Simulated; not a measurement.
**A small benchmark: atomisation enthalpy at 298 K**

8 molecules holding Si, Ge, B, Al, Ga, P or As; the atomisation enthalpy at 298 K in kJ/mol, computed less measured. Shapes, held fixed at every level: PBE0-D4/def2-TZVP. Thermal terms are harmonic and unscaled (PBE0-D4/def2-TZVP); the spin-orbit lowering of the free atoms is taken from their spectra. Programs: an electronic-structure code. Measured values: CRC Handbook of Chemistry and Physics, NIST-JANAF tables.

Levels: A = SPW92/def2-TZVPP; B = r2SCAN-D4/def2-TZVPP; C = wB97X/STO-3G; D = CCSD(T)/def2-TZVPP.

| molecule | from tabulated heats | A | B | C | D |
| --- | --- | --- | --- | --- | --- |
| BOF (fluoro(oxo)borane) | 1501 | +243 | -11 | +14 | -73 |
| AlClF2 (SMILES [F][Al]([F])[Cl]) | 1609 | +197 | +1 | +38 | -47 |
| BCl3 (boron trichloride) | 1337 | +245 | +38 | +159 | -47 |
| BHF2 (SMILES FBF) | 1681 | +255 | +10 | +181 | -40 |
| BF3 (boron trifluoride) | 1944 | +325 | +10 | +42 | -52 |
| B(OH)O (oxoborinic acid) | 1847 | +310 | -2 | -8 | -76 |
| GeH4 (germane) | 1153 | +142 | +18 | +656 | +16 |
| SiH3I (SMILES [SiH3]I) | 1213 | +131 | +3 | +449 | -24 |

(1) Sum up the errors.

Results:

(1) 
```csv
level,kind,mean error,mean absolute error,worst case
SPW92/def2-TZVPP,LDA,+231.0,231.0,BF3
r2SCAN-D4/def2-TZVPP,meta-GGA,+8.4,11.6,BCl3
wB97X/STO-3G,range-separated hybrid,+191.4,193.4,GeH4
CCSD(T)/def2-TZVPP,coupled cluster or CI,-42.9,46.9,B(OH)O
```

On this set r2SCAN-D4/def2-TZVPP has the smallest mean absolute error and SPW92/def2-TZVPP the largest. SPW92/def2-TZVPP is too high in 8 of 8; r2SCAN-D4/def2-TZVPP is too high in 6 of 8; wB97X/STO-3G is too high in 7 of 8; CCSD(T)/def2-TZVPP is too low in 7 of 8. The heats of AlClF2 (SMILES [F][Al]([F])[Cl]) come from older tables and can be uncertain by 10 kJ/mol or more. The molecules' own spin-orbit lowering is left out, so errors for iodides read a little too negative. Heats of the atoms come from ATcT where it has them, that of boron, 570 kJ/mol, from recent work. The levels differ in basis as well as in method. The tabulated values of BOF, BHF2, B(OH)O, SiH3I are in doubt (older tables, estimates, or at odds with other calculations) and kept here. Over the 4 molecules whose values aren't doubted the mean absolute errors are A 227.2; B 16.8; C 223.8; D 40.5. For SPW92/def2-TZVPP the error tends to grow with the atomisation enthalpy. Correlated wave functions converge slowly with the basis. For atoms past krypton def2 sets carry core potentials with scalar relativity. All-electron rows are non-relativistic unless named. Relativity is left out for Ge. Outer-core shells of Ge, I are correlated, in sets that cover them unevenly. The set is small.

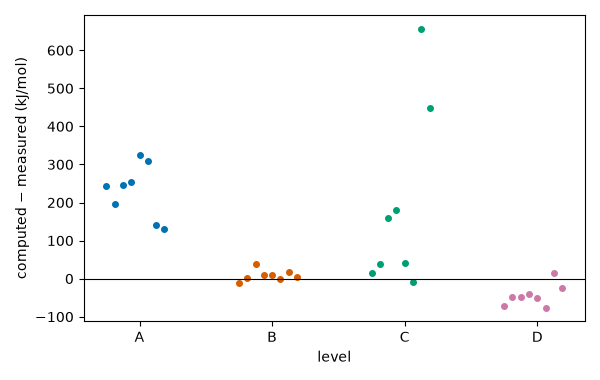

Errors of each level, one point a molecule.

Timing: 69 timed runs behind this took 0.18 to 46 s of wall time each (median 2.2 s), on 1 to 4 threads of various Arm Neoverse and Intel Xeon processors (where recorded). Among them: r2SCAN-D4/def2-TZVPP single point (8 runs), 0.75 to 3 s each on 2 to 4 threads; CCSD(T)/def2-TZVPP single point (8 runs), 2.2 to 13 s each on 2 to 4 threads; PBE0-D4/def2-TZVP vibrational analysis (8 runs), 5.5 to 46 s each on 2 to 4 threads. This isn't a like-for-like benchmark. Some hosts were shared, and the program was a development build.
